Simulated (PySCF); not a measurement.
**LuH3: relaxation and vibrations of the singlet**

Where does singlet LuH3 go from a trigonal pyramidal start, is the end point a minimum, and what are its modes, charges and moments?

Computed with PySCF 2.14.0. Level: PBE0, basis Lu def2-TZVP with ECP28, H def2-TZVP, scalar-relativistic core potentials, no spin–orbit coupling, density fitting.

## (1) The system as given

4 atoms, charge 0, spin multiplicity 1.

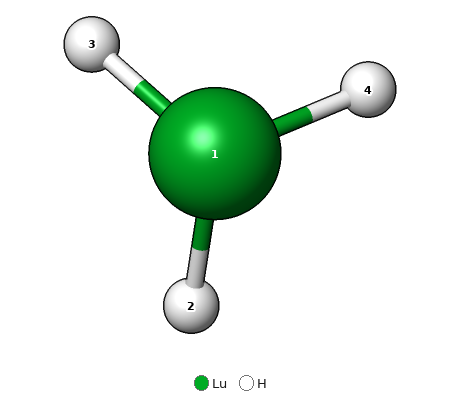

The starting geometry (lutetium green, hydrogen white); atoms are numbered from 1 in the order of the file.

Coordinates in bohr (charge 0 multiplicity 1):
```
Lu    0.0000    0.0000   -0.0292
H     3.2369    0.0000    1.6919
H    -1.6185    2.8032    1.6919
H    -1.6184   -2.8033    1.6919
```

## (2) Relaxation: trigonal pyramidal start, singlet

The steps below are one call of a driver around PySCF. For each, scf.py gives the equivalent set-up of the SCF; relaxations use the driver's own optimiser. Before each start the driver seeks the lowest SCF state from one or more starting densities and follows internal instabilities, so scf.py alone need not reach the same state.

The program finds C3v symmetry in the start, which this walk keeps. Threshold on the gradient: 0.0003 Eh/bohr, with a further test on the energy change.

Contents of scf.py:

```python
from pyscf import gto, scf, dft
mol = gto.M(atom='''
Lu    -0.000000    -0.000000    -0.015474
H      1.712908     0.000022     0.895325
H     -0.856473     1.483411     0.895326
H     -0.856435    -1.483433     0.895327''',
    basis={'Lu': 'def2-TZVP', 'H': 'def2-TZVP'},
    ecp={'Lu': 'def2-TZVP'},
    charge=0, spin=0)
mf = dft.RKS(mol, xc='PBE0')
mf.grids.atom_grid = (50, 194)
aux = {'Lu': 'def2-universal-JKFIT', 'H': 'def2-universal-JKFIT'}
mf = mf.density_fit(auxbasis=aux)
mf.kernel()
```

Steps of the walk:

| step | energy (Eh) | change (kJ/mol) | largest symmetric gradient (Eh/bohr) |
| --- | --- | --- | --- |
| 0 | -1237.866262 | 0.00 | 0.02437 |
| 1 | -1237.870067 | -9.99 | 0.01549 |
| 2 | -1237.873319 | -18.53 | 0.00716 |
| 3 | -1237.874278 | -21.05 | 0.00454 |
| 4 | -1237.874593 | -21.87 | 0.00308 |
| 5 | -1237.874748 | -22.28 | 0.00179 |
| 6 | -1237.874833 | -22.50 | 0.00059 |
| 7 | -1237.874847 | -22.54 | 0.00015 |
| 8 | -1237.874849 | -22.54 | 0.00003 |

The walk took 16 s on 4 threads, shared host.

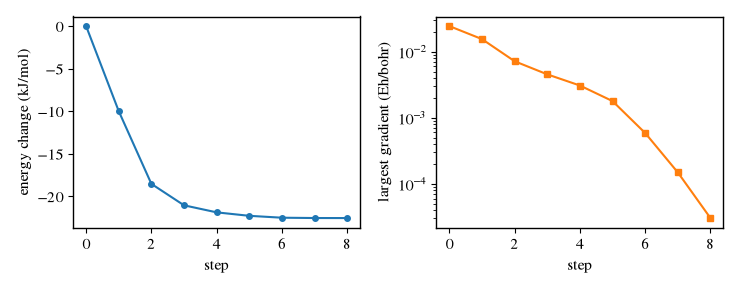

Energy and largest gradient along the walk.

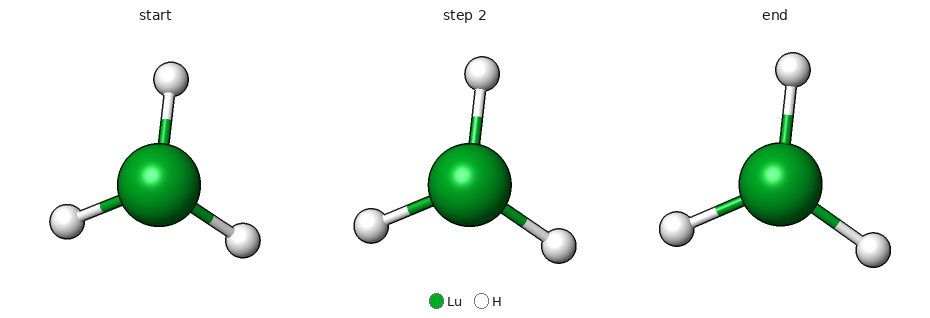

The geometry along the walk, at one scale.

It settles in C3v symmetry, 22.5 kJ/mol below the start, after 8 steps: Lu–H 1.936 Å (×3); H–Lu–H 117.9° (×3).

## (3) Is it a minimum? Harmonic modes

The point is checked on the finer grid, and tightened if its gradient asks for it. The Hessian and the dipole derivatives come from central differences of analytic gradients, with steps of 0.01 bohr.

Changes to scf.py since step 2:

```diff
@@ -3,4 +3,4 @@
-Lu    -0.000000    -0.000000    -0.015474
-H      1.712908     0.000022     0.895325
-H     -0.856473     1.483411     0.895326
-H     -0.856435    -1.483433     0.895327''',
+Lu    -0.000000    -0.000000    -0.004793
+H      1.915541     0.000025     0.277329
+H     -0.957792     1.658895     0.277330
+H     -0.957749    -1.658920     0.277331''',
@@ -11 +11 @@
-mf.grids.atom_grid = (50, 194)
+mf.grids.atom_grid = (75, 302)
```

This SCF starts from the last density.

Log of the central SCF (cycles and frontier levels):

```text
init E= -1237.87481510061
  HOMO = -0.264686295485513  LUMO = -0.0757858316190365  gap/eV = 5.14024
cycle= 1 E= -1237.87481510061  delta_E= -2.27e-13  |g|= 5.54e-06  |ddm|= 1.92e-06
  HOMO = -0.26468615953722  LUMO = -0.0757856490374316  gap/eV = 5.14024
Extra cycle  E= -1237.8748151006  delta_E= 1.59e-12  |g|= 1.32e-05  |ddm|= 3.42e-06
converged SCF energy = -1237.8748151006
```

The whole step took 16 s.

Geometry: C3v; Lu–H 1.936 Å (×3); H–Lu–H 117.9° (×3).

Modes, for the most abundant isotopes:

```json
{"symmetry": "a1", "ω (cm⁻¹)": "156", "IR (km/mol)": "767"}
{"symmetry": "e", "ω (cm⁻¹)": "576", "IR (km/mol)": "208"}
{"symmetry": "e", "ω (cm⁻¹)": "1498", "IR (km/mol)": "1315"}
{"symmetry": "a1", "ω (cm⁻¹)": "1562", "IR (km/mol)": "8.4"}
```

All wavenumbers are real: a minimum.

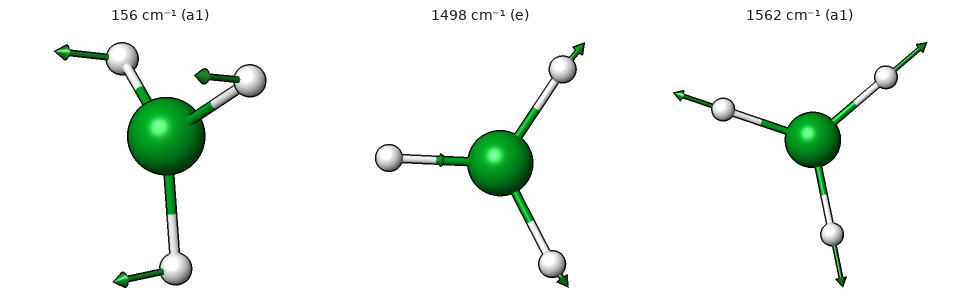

Displacements of 3 of the modes, as arrows (one member where a mode is degenerate).

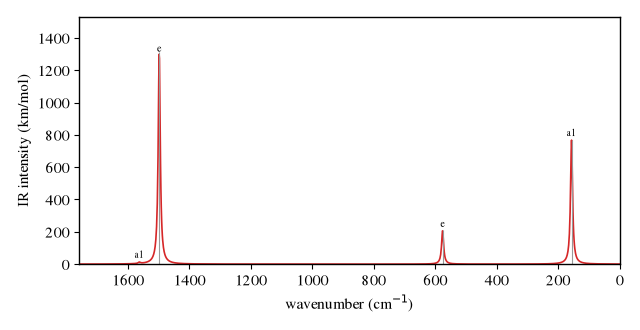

The harmonic infrared spectrum (widths in cm⁻¹). Lines are broadened to a width of 8 cm⁻¹ (Lorentzian).

Constants and moments:

| Property | Result |
| --- | --- |
| Dipole moment | 2.17 D |
| Highest occupied level | -7.20 eV |
| Lowest empty level | -2.06 eV |
| Rotational constants | 2.915, 2.915, 1.52 cm⁻¹ |
| Zero-point energy | 35.1 kJ/mol |
| Principal polarisabilities | 37.3, 48.8, 48.8 bohr³ |
| Principal traceless quadrupole moments about the centre of mass | -7.09, -7.09, 14.19 D Å |
| Entropy at 298.15 K and 1 bar | 252.6 J/(mol K) |
| Heat capacity Cp at 298.15 K | 51.1 J/(mol K) |
| Enthalpy at 298.15 K above 0 K | 12.53 kJ/mol |
| Rotational symmetry number | 3 |

Populations by atom (charges in e):

| atom | Mulliken | Löwdin | polar tensor | Mayer order to Lu1 |
| --- | --- | --- | --- | --- |
| Lu1 | 0.72 | 0.59 | 1.50 | – |
| H2,3,4 | -0.24 | -0.20 | -0.50 | 0.93 |

Mulliken populations on Lu1 (outside its core potential): s 4.78, p 12.54, d 10.95, f 14.01.

## (4) Stability of the closed shell

At the lowest minimum the closed shell is tested against spin polarisation, on the (50, 194) grid. It is stable.

## (5) What came out

```
                            quantity                                   value
                             minimum                            singlet, C3v
                            geometry   Lu–H 1.936 Å (×3); H–Lu–H 117.9° (×3)
                  wavenumbers (cm⁻¹)  156 (a1), 576 (e), 1498 (e), 1562 (a1)
                       dipole moment                                  2.17 D
highest occupied, lowest empty level                         -7.20, -2.06 eV
          polar-tensor charge of Lu1                                 +1.50 e
                   zero-point energy                             35.1 kJ/mol
                 entropy at 298.15 K                         252.6 J/(mol K)
```

The trigonal pyramidal start keeps its C3v symmetry and ends in a minimum. The strongest infrared band lies at 1498 cm⁻¹ (e, stretch). Other starts or spin states, not run here, may lie lower. Spin–orbit coupling is left out.

The search up to here took 38 s.
